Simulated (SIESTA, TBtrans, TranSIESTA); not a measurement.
# 3 cation layers of cubic HfO2(001), half an oxygen layer at either face, between Ni(100) leads: electron transport, part 4 of 4

Aim: the magnetoresistance of 3 cation layers of cubic HfO2(001), half an oxygen layer at either face, between Ni(100) leads. The current runs along the third cell vector; the first and last atoms are layers of the leads.

SIESTA 5.4.2, TranSIESTA 5.4.2 and TBtrans 5.4.2; LDA, numerical atomic orbitals (SZP), PseudoDojo norm-conserving files converted to PSML; Green functions with half-infinite leads (the session's first sound run).

So far, conductance (G₀): step 4 (transmission at zero bias, case parallel) 0.135.

## Step 6: Self-consistent junction, 0 V, case antiparallel

This step: LDA, numerical atomic orbitals (SZP), PseudoDojo norm-conserving files converted to PSML; open system by non-equilibrium Green functions (TranSIESTA 5.4.2).

System of this step: 3 cation layers of cubic HfO2(001), half an oxygen layer at either face, between Ni(100) leads, antiparallel. The cell holds 35 atoms: 26 Ni, 6 O and 3 Hf. Cell: a = 3.520 Å, b = 3.520 Å, c = 32.708 Å, α = 90.0°, β = 90.0°, γ = 90.0°. Regions: left electrode layer, 8 atoms (8 Ni); scattering region, 19 atoms (10 Ni, 6 O and 3 Hf); right electrode layer, 8 atoms (8 Ni). The structure's axis is c.

Changed here: antiparallel.

File DEV.fdf:

```
SystemLabel DEV
NumberOfAtoms 35
NumberOfSpecies 3
%block ChemicalSpeciesLabel
  1 28 Ni
  2 8 O
  3 72 Hf
%endblock ChemicalSpeciesLabel
LatticeConstant 1.0 Ang
%block LatticeVectors
  3.520000 0.000000 0.000000
  0.000000 3.520000 0.000000
  0.000000 0.000000 32.707771
%endblock LatticeVectors
AtomicCoordinatesFormat Ang
%block AtomicCoordinatesAndAtomicSpecies
  0.000000 0.000000 0.880000 1
  1.760000 1.760000 0.880000 1
  1.760000 0.000000 2.640000 1
  0.000000 1.760000 2.640000 1
  0.000000 0.000000 4.400000 1
  1.760000 1.760000 4.400000 1
  1.760000 0.000000 6.160000 1
  0.000000 1.760000 6.160000 1
  0.000000 0.000000 7.920000 1
  1.760000 1.760000 7.920000 1
  1.760000 0.000000 9.680000 1
  0.000000 1.760000 9.680000 1
  1.760000 0.000000 11.630000 2
  0.000000 0.000000 12.911295 3
  1.760000 0.000000 14.192590 2
  0.000000 1.760000 14.192590 2
  1.760000 1.760000 15.473886 3
  1.760000 0.000000 16.755181 2
  0.000000 1.760000 16.755181 2
  0.000000 0.000000 18.036476 3
  0.000000 1.760000 19.317771 2
  1.760000 0.000000 21.267771 1
  0.000000 1.760000 21.267771 1
  0.000000 0.000000 23.027771 1
  1.760000 1.760000 23.027771 1
  1.760000 0.000000 24.787771 1
  0.000000 1.760000 24.787771 1
  0.000000 0.000000 26.547771 1
  1.760000 1.760000 26.547771 1
  1.760000 0.000000 28.307771 1
  0.000000 1.760000 28.307771 1
  0.000000 0.000000 30.067771 1
  1.760000 1.760000 30.067771 1
  1.760000 0.000000 31.827771 1
  0.000000 1.760000 31.827771 1
%endblock AtomicCoordinatesAndAtomicSpecies
%block DM.InitSpin
  1 0.70
  2 0.70
  3 0.70
  4 0.70
  5 0.70
  6 0.70
  7 0.70
  8 0.70
  9 0.70
  10 0.70
  11 0.70
  12 0.70
  22 -0.70
  23 -0.70
  24 -0.70
  25 -0.70
  26 -0.70
  27 -0.70
  28 -0.70
  29 -0.70
  30 -0.70
  31 -0.70
  32 -0.70
  33 -0.70
  34 -0.70
  35 -0.70
%endblock DM.InitSpin
XC.Functional LDA
XC.Authors PW92
PAO.BasisSize SZP
PAO.EnergyShift 0.01 Ry
PAO.SplitNorm 0.15
Mesh.Cutoff 300 Ry
ElectronicTemperature 300 K
Spin polarized
MaxSCFIterations 200
SCF.MustConverge true
SCF.DM.Tolerance 0.002
SCF.H.Tolerance 0.03 eV
TS.SCF.DM.Tolerance 0.0001
TS.SCF.H.Tolerance 2.205e-04 Ry
SCF.Mixer.Method Pulay
SCF.Mixer.Weight 0.05
SCF.Mixer.History 10
WriteMullikenPop 1
%block kgrid.MonkhorstPack
  8 0 0 0.0
  0 8 0 0.0
  0 0 2 0.0
%endblock kgrid.MonkhorstPack
%block TS.Elecs
  Left
  Right
%endblock TS.Elecs
%block TS.Elec.Left
  HS ELEC.TSHS
  DM-init bulk
  chemical-potential Left
  semi-inf-direction -A3
  electrode-position 1
  bulk true
  Eta 0.0001 eV
  Out-of-core false
  tbt.Out-of-core false
%endblock TS.Elec.Left
%block TS.Elec.Right
  HS ELECR.TSHS
  DM-init bulk
  chemical-potential Right
  semi-inf-direction +A3
  electrode-position end -1
  bulk true
  Eta 0.0001 eV
  Out-of-core false
  tbt.Out-of-core false
%endblock TS.Elec.Right
%block TS.ChemPots
  Left
  Right
%endblock TS.ChemPots
%block TS.ChemPot.Left
  mu V/2
  contour.eq
    begin
      C-Left
      T-Left
    end
%endblock TS.ChemPot.Left
%block TS.Contour.C-Left
  part circle
  from -130.0 eV + V/2 to -10 kT + V/2
  points 40
  method g-legendre
%endblock TS.Contour.C-Left
%block TS.Contour.T-Left
  part tail
  from prev to inf
  points 10
  method g-fermi
%endblock TS.Contour.T-Left
%block TS.ChemPot.Right
  mu -V/2
  contour.eq
    begin
      C-Right
      T-Right
    end
%endblock TS.ChemPot.Right
%block TS.Contour.C-Right
  part circle
  from -130.0 eV - V/2 to -10 kT - V/2
  points 40
  method g-legendre
%endblock TS.Contour.C-Right
%block TS.Contour.T-Right
  part tail
  from prev to inf
  points 10
  method g-fermi
%endblock TS.Contour.T-Right
TS.Elecs.Neglect.Principal true
TS.Contours.Eq.Pole 2.5 eV
%block TS.Contours.nEq
  neq
%endblock TS.Contours.nEq
%block TS.Contour.nEq.neq
  part line
  from -|V|/2 - 5 kT to |V|/2 + 5 kT
  delta 0.02 eV
  method mid-rule
%endblock TS.Contour.nEq.neq
Diag.ParallelOverK true
SaveElectrostaticPotential true
DM.UseSaveDM true
SolutionMethod transiesta
TS.Voltage 0 eV
TS.SCF.dQ.Converge false
TS.Contours.nEq.Eta 0.005 eV
```

Launch:

```sh
$ OMP_NUM_THREADS=1 mpirun -n 4 siesta DEV.fdf > antiparallel.scf0.out
```

Log:

```text
[the stored log is cut in its middle, and the cycles with open boundaries fall in the cut; a charge line ahead of the cut is that of the start]
[set-up: chosen lines alone; mixer, timer, moment and ruler lines and repeats of a warning are left out throughout]
                           *  WELCOME TO SIESTA  *
reinit: Reading from file DEV.fdf
reinit: System Label: DEV
Semicore shell(s) with  8 electrons included in the valence for Ni
Semicore shell(s) with  8 electrons included in the valence for Hf
# WARNING: This information might be incomplete!
siesta: System type = bulk
[...]
siesta:         Corr. =   -1274.847121
siesta:     Bulk bias =       0.000000
siesta:   Exch.-corr. =  -16848.839620
siesta:  Ion-electron = -434738.466341
siesta:       Ion-ion =   79651.803974
siesta:       Ekinion =       0.000000
siesta: D3 dispersion =       0.000000
siesta:         Total = -125881.985507
ts:         E-dN  =       0.000000
ts:     Band Stru =   -8387.398491
ts:       Kinetic =   24703.327831
ts:      Ion-elec = -422898.182528
ts:         Total = -148710.838958
siesta:         Fermi =      -3.771736
[...]
WARNING: BASIS_ENTHALPY and BASIS_HARRIS_ENTHALPY files are deprecated. They will be removed in future releases.
[...]
Job completed
Job completed
```

Wall time 22 min (4 MPI ranks of Arm Neoverse V2, shared host); peak memory 1.2 GiB.

This step gave:

```
orbitals                         : 431
excess charge of the open region : -0.0144 e
```

The open region is not held to a fixed charge; it ends 0.014 electron under neutrality, which is small. The largest force on an atom between the electrode layers and over 3 Å from them is 1.6 eV/Å, so this geometry lies well off its minimum at this level.

## Step 7: T(E) at 0 V, case antiparallel

This step: LDA, numerical atomic orbitals (SZP), PseudoDojo norm-conserving files converted to PSML; open system by non-equilibrium Green functions (TBtrans 5.4.2).

File TBT.fdf:

```
TS.Voltage 0 eV
%block TBT.k
  14 0 0 0.0
  0 14 0 0.0
  0 0 1 0.0
%endblock TBT.k
%block TBT.Contour.line
  from -1.02 eV to 1.02 eV
  delta 0.04 eV
  method mid-rule
%endblock TBT.Contour.line
TBT.T.Bulk true
TBT.DOS.Gf true
TBT.T.Eig 0
TBT.Elecs.Eta 0.0001 eV
%include DEV.fdf
```

Launch:

```sh
$ OMP_NUM_THREADS=1 mpirun -n 4 tbtrans TBT.fdf > antiparallel.tbt0.out
```

Log:

```text
[set-up: chosen lines alone; mixer, timer, moment and ruler lines and repeats of a warning are left out throughout]
                           *  WELCOME TO TBtrans  *
reinit: Reading from file TBT.fdf
reinit: System Label: DEV
tbt: Number of transport k-points = 100
tbt: Electronic temperature (reference)             =  300.0000 K
tbt: No applied bias
tbt:           >> Electrodes <<
tbt: >> Left
tbt:   Chemical shift                               =    0.000000 eV
tbt:   Electronic temperature                       =  300.000000 K
[...]
Left principal cell is perfect!
 Right principal cell is perfect!
Region (19): [A]-device
  [ 9 -- 27 ]
  [ 1 -- 8 ]
  [ 9 -- 14 ]
  [ 28 -- 35 ]
  [ 22 -- 27 ]
Region (5): [TRI] device region
tbt: [memory] sum of electrode and sparse: 8.016 MB
tbt: Estimated file size of DEV.TBT_UP.nc: 8.452 MB
[...]
Currents (ensure entire Fermi function window):
Left -> Right, V [V] / I [A]:  0.00000     V /  0.00000     A
Left -> Right, V [V] / P [W]:  0.00000     V /  0.00000     W
[...]
tbt: Estimated file size of DEV.TBT_DN.nc: 8.452 MB
[...]
Currents (ensure entire Fermi function window):
Left -> Right, V [V] / I [A]:  0.00000     V /  0.00000     A
Left -> Right, V [V] / P [W]:  0.00000     V /  0.00000     W
```

Wall time 4.9 min (4 MPI ranks); peak memory 0.25 GiB.

This step gave:

| Item | Value |
| --- | --- |
| transmission of spin up | 0.1112 |
| transmission of spin down | 0.1117 |
| conductance | 0.1103 G₀ |
| conductance per area | 6.90e13 S/m² |

Each spin. Table of transmission by energy, zero at the Fermi level:

| energy (eV) | up | down |
| --- | --- | --- |
| -1.000 | 0.00560 | 0.00553 |
| -0.800 | 0.0193 | 0.0192 |
| -0.600 | 0.0159 | 0.0156 |
| -0.400 | 0.0284 | 0.0285 |
| -0.200 | 0.0719 | 0.0722 |
| 0.000 | 0.111 | 0.112 |
| 0.200 | 0.176 | 0.177 |
| 0.400 | 0.359 | 0.359 |
| 0.440 | 0.400 | 0.399 |
| 0.600 | 0.288 | 0.288 |
| 0.800 | 0.0762 | 0.0763 |
| 1.000 | 0.0838 | 0.0840 |

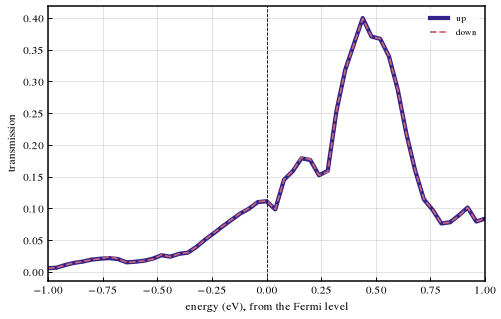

Transmission, plotted against energy.

The conductance is 0.110 G0, 18 % under that of the case parallel. Per area that is a resistance of 0.0145 Ω µm².

## Step 8: Magnetoresistance

This step: magnetoresistance from the two alignments (SIESTA post-processed).

The two alignments give the magnetoresistance, (G parallel − G antiparallel) / G antiparallel.

Numbers from this step:

```
conductance, parallel     : 0.1346 G₀
conductance, antiparallel : 0.1103 G₀
magnetoresistance         : 22.07 %
```

## Step 9: Summary of results

```yaml
conductance_parallel: 0.135 G₀
conductance_antiparallel: 0.110 G₀
magnetoresistance: 22.1 %
```

In words: Turning one lead's moments takes the conductance from 0.135 to 0.110 G0, a magnetoresistance of (0.1346 − 0.1103) / 0.1103 = 22.1 %. In the case parallel the junction passes 4.5 % of what the lead's channels allow. Its spin polarisation (up − down)/(up + down) at the Fermi level is 17 %, and it runs from 12 to 39 % within 0.08 eV. The geometry stands as built, unrelaxed; at zero bias the first case bears forces up to 1.6 eV/Å on atoms away from the electrode layers. In the case parallel T(E), summed over spins, doesn't run one way near the Fermi level; it lies from 0.24 to 0.36 within 0.08 eV. The transverse mesh and the energy step were not refined, so the conductance is not shown to be converged. TranSIESTA warns that the electrodes have fewer than the 20 k-points along the current that it recommends. The barrier is strained to the lead's lattice, with one termination and registry; semilocal functionals give it too small a gap. Moments are collinear throughout. Of the session's 8 records, 1 is not shown: repeated electrode runs and relaxations, cycles of the same form as earlier ones, some side tests of settings, or summaries that rest on unsound runs.

[Logs are printed without paths, hosts, clocks, repeated set-up lines and the standing remarks that a program may print on its own settings, such as how far it seeks lower states.]

[Hosts, paths, dates, database ids (printed as entryN), source tags and the programs' standing remarks are cut or masked in the printed files.]

[The hand estimate by Mott's formula is printed only where it lies within 25 % of the full integral.]
